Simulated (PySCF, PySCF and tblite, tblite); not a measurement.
# C₅H₁₀O: conformers and averaged spectra, part 4 of 4

PySCF and tblite. Atoms count from 0. Earlier steps stand in the parts before.

## 18. Excited states, conformer 3: CAM-B3LYP/def2-SVPD in chloroform

The job: settings as JSON, then the geometry in Å.

```
{"job": {"xc": "CAM-B3LYP", "basis": "def2-SVPD", "nstates": 6, "ntriplets": 0, "solvent": "chloroform", "kind": "uv"}, "charge": 0, "multiplicity": 1}
C     -2.301885     0.470577    -0.078110
C     -0.961133    -0.111042     0.350667
C      0.021202    -0.178944    -0.826828
C      1.316277    -0.812774    -0.366288
C      2.358976     0.161637     0.119114
O      1.487905    -2.005034    -0.369815
H     -2.981944     0.516138     0.768977
H     -2.756321    -0.145550    -0.850356
H     -2.175366     1.476779    -0.472175
H     -1.106468    -1.117591     0.747156
H     -0.535349     0.504072     1.146884
H      0.201034     0.824795    -1.213356
H     -0.416115    -0.797391    -1.612495
H      2.752907     0.708260    -0.736247
H      3.173345    -0.365730     0.608417
H      1.915336     0.880742     0.803184
```

What it wrote:

```text
coarse grid: 12720 points
cycle   1  E = -271.2724128051  dE =  7.062e-01  |g| = 7.766e-01  |ddm| = 5.249e+00
cycle   2  E = -271.1120014351  dE =  1.604e-01  |g| = 1.248e+00  |ddm| = 1.945e+00
cycle   3  E = -271.3966807348  dE = -2.847e-01  |g| = 7.956e-02  |ddm| = 1.224e+00
cycle   4  E = -271.3980419068  dE = -1.361e-03  |g| = 3.695e-02  |ddm| = 1.719e-01
cycle   5  E = -271.3983727377  dE = -3.308e-04  |g| = 5.326e-03  |ddm| = 5.721e-02
cycle   6  E = -271.3983804852  dE = -7.747e-06  |g| = 2.240e-03  |ddm| = 1.383e-02
final grid: 120968 points
cycle   7  E = -271.4590042106  dE = -3.623e-05  |g| = 4.939e-03  |ddm| = 7.582e-02
cycle   8  E = -271.4590020286  dE =  2.182e-06  |g| = 6.234e-03  |ddm| = 1.445e-02
cycle   9  E = -271.4590098508  dE = -7.822e-06  |g| = 8.896e-04  |ddm| = 6.605e-03
cycle  10  E = -271.4590100051  dE = -1.543e-07  |g| = 1.946e-04  |ddm| = 1.126e-03
cycle  11  E = -271.4590100139  dE = -8.803e-09  |g| = 3.438e-05  |ddm| = 4.071e-04
cycle  12  E = -271.4590100143  dE = -3.517e-10  |g| = 1.191e-05  |ddm| = 7.781e-05
converged SCF energy = -271.4590100143

Static polarisability (au): isotropic 77.887, principal 68.133 78.926 86.603

Singlet excitations
state   eV       nm        f      main configurations
  1   4.5776    270.8   0.00039   H->L 0.96
  2   7.2307    171.5   0.04905   H->L+1 0.75, H->L+2 0.14, H->L+4 0.09
  3   8.1200    152.7   0.00973   H-1->L 0.66, H-4->L 0.10
  4   8.2074    151.1   0.02791   H->L+2 0.43, H-2->L 0.16, H->L+5 0.10
  5   8.2368    150.5   0.04984   H->L+3 0.46, H->L+4 0.26, H-2->L 0.11
  6   8.2807    149.7   0.00109   H->L+4 0.49, H->L+3 0.32
```

Wall time 24 s (1 thread of Intel Xeon 6975P-C, shared host).

Key values: HOMO -8.74 eV, LUMO 0.78 eV; dipole 3.91 D; S1 4.58 eV.

## 19. Excited states, conformer 4: CAM-B3LYP/def2-SVPD in chloroform

The job: settings as JSON, then the geometry in Å.

```
{"job": {"xc": "CAM-B3LYP", "basis": "def2-SVPD", "nstates": 6, "ntriplets": 0, "solvent": "chloroform", "kind": "uv"}, "charge": 0, "multiplicity": 1}
C     -1.800680     0.077299     0.546054
C     -0.957305     0.379388    -0.686604
C      0.126772    -0.680801    -0.901495
C      1.129274    -0.748414     0.231925
C      1.862598     0.536745     0.528414
O      1.333758    -1.762895     0.848838
H     -2.565245     0.838937     0.681495
H     -1.182397     0.045001     1.440458
H     -2.291239    -0.887624     0.442211
H     -0.499958     1.365584    -0.591022
H     -1.602279     0.399945    -1.567885
H      0.675937    -0.457432    -1.819748
H     -0.336103    -1.663837    -1.007645
H      2.110161     1.067598    -0.386558
H      2.765599     0.323518     1.094743
H      1.223511     1.175934     1.135408
```

What it wrote:

```text
coarse grid: 12720 points
cycle   1  E = -271.2718199226  dE =  7.114e-01  |g| = 7.783e-01  |ddm| = 5.472e+00
cycle   2  E = -271.1117104964  dE =  1.601e-01  |g| = 1.249e+00  |ddm| = 2.000e+00
cycle   3  E = -271.3966664810  dE = -2.850e-01  |g| = 8.228e-02  |ddm| = 1.234e+00
cycle   4  E = -271.3981165668  dE = -1.450e-03  |g| = 3.769e-02  |ddm| = 1.726e-01
cycle   5  E = -271.3984624105  dE = -3.458e-04  |g| = 5.052e-03  |ddm| = 5.818e-02
cycle   6  E = -271.3984694824  dE = -7.072e-06  |g| = 2.063e-03  |ddm| = 1.328e-02
final grid: 120968 points
cycle   7  E = -271.4587669064  dE = -4.205e-05  |g| = 4.610e-03  |ddm| = 8.833e-02
cycle   8  E = -271.4587656742  dE =  1.232e-06  |g| = 5.521e-03  |ddm| = 1.456e-02
cycle   9  E = -271.4587720033  dE = -6.329e-06  |g| = 9.075e-04  |ddm| = 6.029e-03
cycle  10  E = -271.4587721555  dE = -1.522e-07  |g| = 2.229e-04  |ddm| = 1.102e-03
cycle  11  E = -271.4587721671  dE = -1.160e-08  |g| = 3.434e-05  |ddm| = 4.515e-04
cycle  12  E = -271.4587721675  dE = -4.729e-10  |g| = 1.298e-05  |ddm| = 9.449e-05
converged SCF energy = -271.4587721675

Static polarisability (au): isotropic 77.240, principal 70.637 77.921 83.163

Singlet excitations
state   eV       nm        f      main configurations
  1   4.5417    273.0   0.00011   H->L 0.93
  2   7.2283    171.5   0.04322   H->L+1 0.78, H->L+2 0.10
  3   8.1151    152.8   0.00338   H-1->L 0.52, H-2->L 0.22, H-5->L 0.17
  4   8.1582    152.0   0.00696   H->L+3 0.55, H->L+1 0.11
  5   8.2637    150.0   0.13165   H->L+4 0.37, H-2->L 0.16, H->L+2 0.14
  6   8.3365    148.7   0.00748   H->L+2 0.38, H->L+4 0.22, H->L+3 0.13
```

It took 27 s on 1 thread of Intel Xeon 6975P-C, shared host; peak memory 1.1 GiB.

In short: HOMO -8.74 eV, LUMO 0.71 eV; dipole 4.03 D; S1 4.54 eV.

## 20. Boltzmann average: properties at mPW1PW91/pcSseg-1 in chloroform

The job: settings as JSON, then the geometry in Å.

```
{"job": {"study": "conf", "smiles": "CCCC(C)=O", "search": {"seed": 2427, "n_embed": 90, "ff_keep": 18, "window": 3.0, "nmax": 4, "temps": [180, 230, 298.15, 330, 400], "t_ref": 298.15, "order": 0.0005}, "level": {"nmr": {"xc": "mPW1PW91", "basis": "pcSseg-1", "solvent": "chloroform"}, "sp": {"xc": "CAM-B3LYP", "basis": "def2-TZVP", "solvent": "chloroform"}, "j": {"xc": "B3LYP", "basis": {"default": "6-31G*", "H": "pcJ-1"}, "nuclei": ["H", "F", "P", "Si", "B"]}, "uv": {"xc": "CAM-B3LYP", "basis": "def2-SVPD", "nstates": 6, "ntriplets": 0, "solvent": "chloroform"}}, "kind": "conf"}, "charge": 0, "multiplicity": 1}
C      2.423061     0.405171     0.198898
C      1.219864    -0.259741    -0.456007
C     -0.087145     0.140994     0.222504
C     -1.296421    -0.519095    -0.404985
C     -2.619055    -0.046742     0.151923
O     -1.217921    -1.344456    -1.277711
H      2.342804     1.488923     0.139659
H      3.341034     0.102825    -0.298823
H      2.494012     0.123965     1.247822
H      1.323437    -1.345021    -0.409515
H      1.171518     0.016717    -1.510731
H     -0.222280     1.224827     0.183452
H     -0.061688    -0.141793     1.278702
H     -3.422411    -0.691753    -0.193352
H     -2.808135     0.966559    -0.198074
H     -2.595753    -0.031227     1.238340
```

What it wrote:

```text
conformer  sym    E(xTB)   E(DFT)   G(298.15 K)  weight  dipole/D
    1     C1      0.000    0.000    0.000   0.6603    3.551
    2     C1      0.099    0.261    0.706   0.2006    3.543
    3     C1      0.312    0.696    1.209   0.0857    3.749
    4     C1      0.338    0.712    1.490   0.0534    3.873

mean shielding (ppm) by class
class atoms           180 K      230 K   298.15 K      330 K      400 K
  0 C  0            170.868    170.815     170.75    170.724    170.676
  1 C  1            165.289     165.15    164.964    164.886    164.737
  2 C  2            137.155     137.14    137.099    137.078    137.033
  3 C  3            -32.011    -32.096    -32.201    -32.243    -32.323
  4 C  4            153.182     153.19    153.222     153.24    153.279
  5 O  5           -294.675   -295.017   -295.553   -295.795   -296.277
  6 H  6,7,8          30.79     30.793     30.794     30.794     30.795
  7 H  9,10          30.262     30.248     30.234     30.228     30.218
  8 H  11,12           29.3     29.304     29.311     29.313     29.318
  9 H  13,14,15      29.496     29.495     29.495     29.495     29.494
```

It took 5.6 min on 1 thread of Intel Xeon 6975P-C, shared host. This counts the runs that the step sums up.

The search (ETKDG, MMFF94s, GFN2-xTB) embedded 90 structures, kept 4 distinct ones after the force field and 4 after xTB; 4 were carried on (window 3.0 kcal/mol at the search's own energies). Energies: CAM-B3LYP/def2-TZVP in chloroform with D3(BJ).

Conformer by conformer (298 K):

```tsv
no.	group	mirror pair	ΔE xTB	ΔE DFT	ΔG	weight (%)	μ (D)	C0–C1–C2–C3 (°)	C1–C2–C3–O5 (°)	A, B, C (GHz)
1	C1	yes	0.00	0.00	0.00	66.0	3.55	-180	5	8.31, 1.83, 1.56
2	C1	yes	0.10	0.26	0.71	20.1	3.54	-72	-22	6.27, 2.19, 2.01
3	C1	yes	0.31	0.70	1.21	8.6	3.75	-178	87	7.25, 1.87, 1.66
4	C1	yes	0.34	0.71	1.49	5.3	3.87	-63	123	5.28, 2.37, 2.18
```

Energies in kcal/mol. ΔG holds xTB vibrations and rotation, symmetry numbers and mirror pairs.

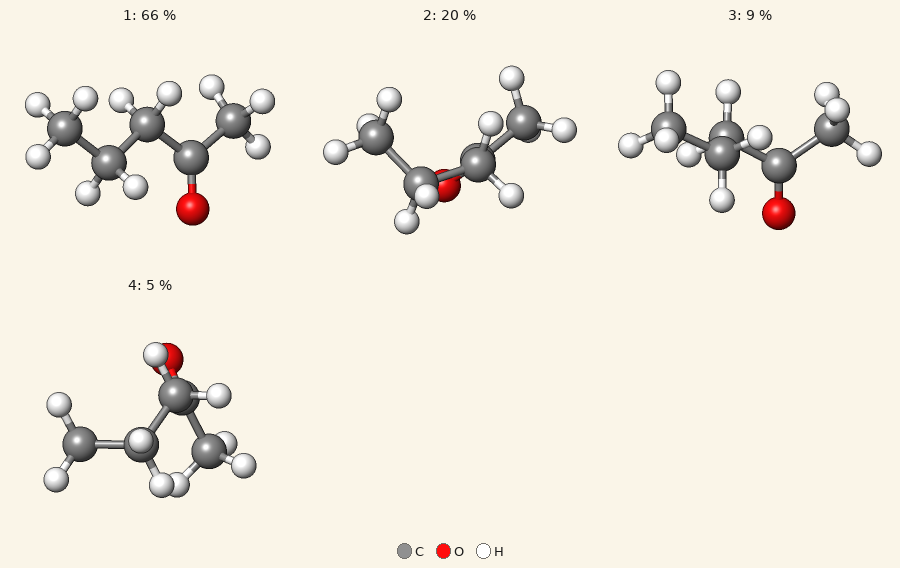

Conformers, most populated first.

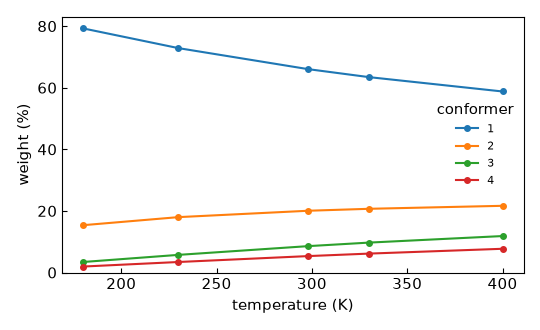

Weights against temperature.

How the weights hang on the way they are made:

```tsv
scheme	1	2	3	4	mean μ (D)
DFT free energy	66	20	9	5	3.58
DFT energy, symmetry counted	44	29	14	13	3.62
DFT energy alone	44	29	14	13	3.62
xTB energy, symmetry counted	33	28	20	19	3.65
xTB free energy	56	22	14	8	3.60
lowest conformer only	100	0	0	0	3.55
equal weights	25	25	25	25	3.68
conformers found from three starts alone	77	23	0	0	3.55
```

Shifts against references run at the same level ($^{1}$H TMS 31.75, $^{13}$C TMS 186.7 ppm of shielding), by class of atoms, at 298 K:

```tsv
atoms	environment	no. 1	no. 2	no. 3	average
C3	ketone carbonyl carbon	218.6	218.8	220.6	218.9
C2	sp3 CH2 α to a carbonyl	49.8	47.9	50.8	49.6
C4	methyl carbon α to a carbonyl	33.3	35.1	33.0	33.5
C1	sp3 CH2	21.4	20.3	26.9	21.8
C0	methyl carbon	15.8	15.9	18.1	16.0
H11, H12	hydrogen on an sp3 CH2 α to a carbonyl	2.45	2.50	2.24	2.44
H13, H14, H15	hydrogen on a methyl carbon α to a carbonyl	2.25	2.25	2.27	2.25
H9, H10	hydrogen on an sp3 CH2	1.44	1.65	1.55	1.51
H6, H7, H8	hydrogen on a methyl carbon	0.98	0.80	1.13	0.95
O5	ketone oxygen	-295.1 (σ)	-287.8 (σ)	-298.5 (σ)	-295.6 (σ)
```

Couplings (Hz, B3LYP/6-31G*+pcJ-1; one pair named for each class), from conformers that hold 100 % of the weight:

```tsv
pair	bonds	no. 1	no. 2	no. 3	average
H11–H12	2	-19.3	-18.4	-10.0	-18.0
H13–H14	2	-15.5	-15.4	-15.4	-15.5
H9–H10	2	-14.3	-13.6	-13.2	-14.1
H6–H7	2	-13.7	-13.7	-13.8	-13.7
H9–H11	3	12.6	1.8	13.4	10.0
H6–H9	3	7.6	7.4	7.3	7.5
H9–H12	3	3.9	9.2	4.1	5.3
```

Effective distances for nuclear Overhauser effects, ⟨r⁻⁶⟩^(−1/6) over all pairs of two classes (Å): H6···H9 2.61; H9···H11 2.65; H11···H13 2.93; H6···H11 2.96; H9···H13 4.01; H6···H13 4.93.

Lowest and brightest singlet by conformer (CAM-B3LYP/def2-SVPD in chloroform): no. 1 4.65 and 8.48 eV; no. 2 4.64 and 7.17 eV; no. 3 4.58 and 8.24 eV; no. 4 4.54 and 8.26 eV.

## 21. Outcome

What follows sums up all 4 parts.

| quantity | value |
| --- | --- |
| conformers | 4; the first in weight is no. 1 (C1), 66 % at 298 K |
| root-mean-square dipole | 3.58 D |
| averaged $^{13}$C shifts (mPW1PW91/pcSseg-1 in chloroform) | 218.9, 49.6, 33.5, 21.8, 16.0 ppm |
| averaged $^{1}$H shifts (mPW1PW91/pcSseg-1 in chloroform) | 2.44, 2.25, 1.51, 0.95 ppm |

In words: Conformer 1 leads with 66 % at 298 K, and its share goes from 79 % at 180 K to 59 % at 400 K. Among conformers over 5 %, C1 differs by 6.6 ppm, while the average moves by 0.6 ppm from 180 to 400 K. Among vicinal couplings, H9–H11 differs most between the conformers listed (12.6 for no. 1, 1.8 for no. 2, 13.4 for no. 3; average 10.0 Hz).
